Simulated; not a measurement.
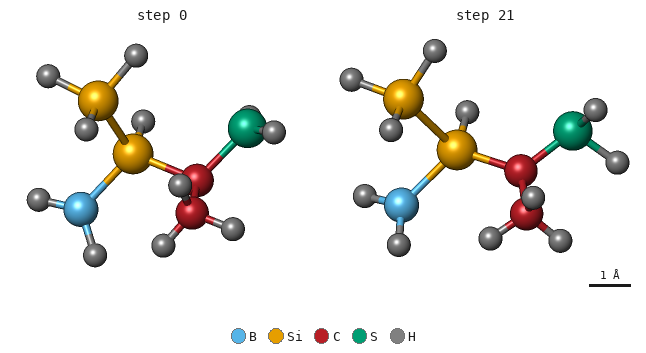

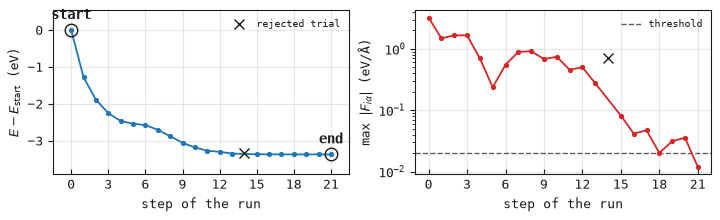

First and last geometry of a relaxation of C2H11BSSi2, with the history of the run. Style: ball-and-stick. Shown from a free direction.

The run was meant to prepare an end point of a later path (hydrogen shift) calculation, from a guessed geometry; whether the relaxed structure still is that end point isn't judged here.

All numbers below come from RKS PBE0-D4/6-31G* in the program.

The input:
```yaml
crystal:
  periodic: [false, false, false]
  atoms:
    - { symbol: B, position_ang: [-0.1479, -1.9632, -1.3173] }
    - { symbol: Si, position_ang: [0.0967, -0.9025, 0.2948] }
    - { symbol: Si, position_ang: [2.1598, -0.1097, 0.2833] }
    - { symbol: C, position_ang: [-1.0787, 0.5074, 0.4305] }
    - { symbol: C, position_ang: [-0.9854, 1.5026, -0.7132] }
    - { symbol: S, position_ang: [-0.9622, 1.3445, 2.0408] }
    - { symbol: H, position_ang: [-1.037, -1.6101, -2.0656] }
    - { symbol: H, position_ang: [0.5304, -2.8285, -1.5825] }
    - { symbol: H, position_ang: [-0.0597, -1.784, 1.4876] }
    - { symbol: H, position_ang: [2.4191, 0.6698, 1.5467] }
    - { symbol: H, position_ang: [3.127, -1.2364, 0.2661] }
    - { symbol: H, position_ang: [2.4087, 0.7582, -0.861] }
    - { symbol: H, position_ang: [-0.93207, 2.71556, 1.88687] }
    - { symbol: H, position_ang: [-0.0118, 1.9998, -0.6357] }
    - { symbol: H, position_ang: [-1.1135, 0.999, -1.6774] }
    - { symbol: H, position_ang: [-1.7552, 2.3352, -0.5876] }
    - { symbol: H, position_ang: [-1.3887, 0.2327, 2.7674] }
basis:
  gaussian: { orbitals: "6-31G*" }
hamiltonian:
  xc: pbe0
  dispersion: d4
relax:
  f_tol: 0.02
  max_steps: 50
```

Run as
```bash
dft run input.yaml --threads 2 --pin off --max-ram 3072MiB --backend cpu --events-out ev --progress --plain --runs-dir out
```

What do the curves and the structures tell?

Answer. It converged. The largest move after the best rigid fit is that of H17, 1.81 Å. By element the largest moves are H 1.81 Å, Si 0.44 Å, S 0.37 Å, C 0.31 Å, B 0.16 Å. Some distances before and after: Si2–Si3 2.210 → 2.387 Å, C4–S6 1.819 → 1.663 Å, B1–H8 1.131 → 1.200 Å, C5–H16 1.141 → 1.102 Å. Among the angles between lasting bonds that change: H13–S6–H17 148.9° → 89.1°, B1–Si2–Si3 108.0° → 94.4°, C4–S6–H17 94.3° → 107.8°. Among other motions, groups turn about B1–Si2 by about 30°. The energy falls by 3.370 eV in 20 accepted moves (21 points after the start). Largest force component: 3.2 eV/Å at the start, 0.012 eV/Å at the end. The line search rejected the trial step at point 14 of the run, counted from 0.

Cost: the PBE0-D4/6-31G* relaxation behind this (17 atoms in its input) needed 1.8 min on 2 threads of Arm Neoverse V2, with a peak memory of 0.34 GiB. The host was shared, and the program was a development build.
